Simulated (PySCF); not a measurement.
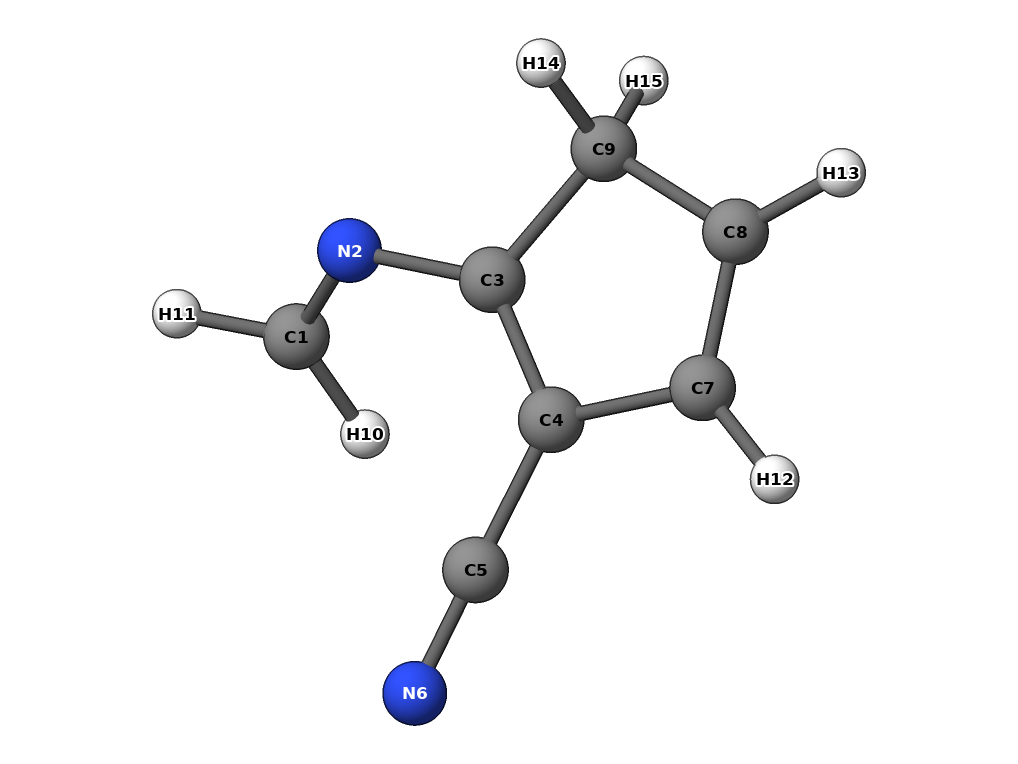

The questions are on isotropic NMR shieldings of the H atoms. Computed geometry: PBE0-D3(BJ)/def2-SVP optimisation. No frequency run is at hand to confirm it as a minimum. Level of theory: GIAO PBE0/pcSseg-1 NMR shielding, non-relativistic, IEF-PCM tetrahydrofuran (PySCF 2.14.0).

Give the isotropic NMR shieldings of the H atoms atom by atom.

```tsv
atom	σ (ppm)
H10	23.36
H11	23.57
H12	24.55
H13	24.53
H14	27.44
H15	27.80
```

Time and hardware: the PBE0/pcSseg-1 NMR shielding run behind this (15 atoms in its input) took 25 s of wall time on one thread of Intel Xeon Platinum 8488C, with a peak memory of 1 GiB. The host was shared, so the time is rough.
